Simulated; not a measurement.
# Ionisation energy of four layers of antimonene

Four layers of antimonene between vacuum on both sides (PBE-D3(BJ), 12 × 12 k-points in the plane). The curve is the electrostatic potential energy of an electron, averaged over planes parallel to the surface; zero is the valence edge.

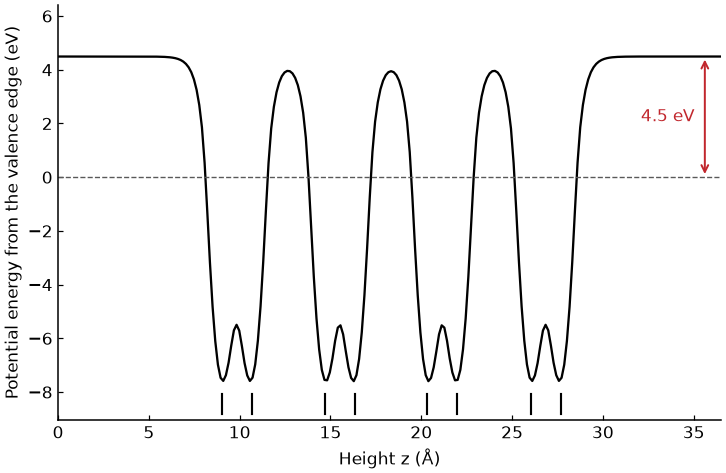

Away from the layers the potential is flat, and its height above the valence edge is the ionisation energy: 4.5 eV on both faces. The ticks at the foot mark the eight atomic layers, 18.7 Å from the first to the last. Near the atoms the curve depends on how their cores are smoothed; only its flat parts count here. PBE puts the valence edge too high as a rule, so measured ionisation energies tend to be larger. The sheet is a model: the run doesn't tell whether it can be made.

Unless a measurement is named, the values are calculated.

Cost of the run (SCF, bands and DOS, PBE-D3(BJ), Sb, 8 atoms, k-mesh 12×12×1, cutoff 420 eV): 29 s of wall time on 4 threads of Intel Xeon Platinum 8375C at 2.90GHz (Ice Lake), shared host.
